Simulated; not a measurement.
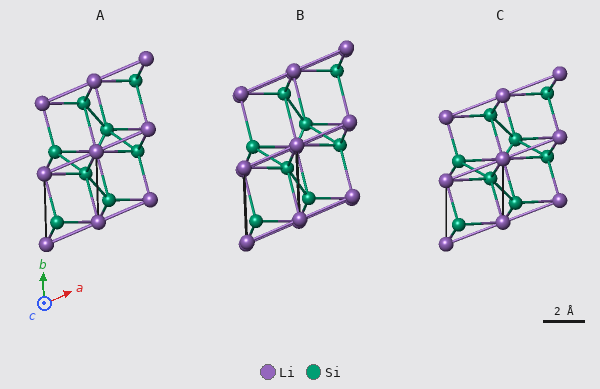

3 geometries from one relaxation of a crystal of LiSi2 (built on the cadmium chloride_166 type), in shuffled order. Style: ball-and-stick. Shown: the cell of the calculation, repeated 2 × 2 × 1 with one cell outlined, along the c axis.

Case: the structure that the rattled cadmium chloride type (R-3m, No. 166) fell into.

These are results of DFT PBE, scalar-relativistic, plane waves, PAW, not measurements. Set-up: plane-wave cutoff 420 eV; k-point mesh 16 × 16 × 8; occupations gaussian; smearing width 0.1 eV; no spin polarisation; cell and atoms relaxed; force threshold 0.01 eV/Å; at most 80 steps.

Q: Order the frames from highest to lowest energy.

A: C, A, B. They are steps 0, 6, 17, at +0.163 eV per cell of the calculation, +89.8 meV per cell of the calculation relative to the last. The largest moves relative to the cell, 0.084 Å, are those of Si atoms. Li stays in place. The drawn cell changes as follows: a 3.050 → 2.889 Å (−5.3 %), b 3.179 → 3.698 Å (+16.3 %), c 6.004 → 5.602 Å (−6.7 %), α 76.8° → 77.5°, β 76.8° → 75.1°; the volume changes by +2.5 %. Among the contacts that change: Li–Si 2.862 → 3.073 Å, Li–Li 3.050 → 2.889 Å, Li–Si 2.826 → 2.703 Å, Li–Si 2.762 → 2.702 Å. Bond angles that change, for instance: Si–Si–Si 81.5° → 100.3°, Li–Si–Si 131.7° → 119.0°, Li–Si–Si 130.5° → 118.9°. The space group (tolerance 0.01 Å) goes from P-1 (No. 2) to C2/m (No. 12). After 12 accepted moves (17 points after the start) the energy has fallen by 0.163 eV per cell of the calculation. Largest force component: 0.078 eV/Å at the start, 0.00038 eV/Å at the end. The pressure goes from 0.23 to 0.00 GPa. The line search rejected the trial steps at points 8, 10, 12 of the run. The SCF was repeated twice at an unchanged geometry on a basis and grid sized afresh for the cell, which shifted the energy by 4.1 meV per cell of the calculation at most. The run took 11 min on 1 thread of Arm Neoverse V1 (shared host), peak memory 0.85 GiB.
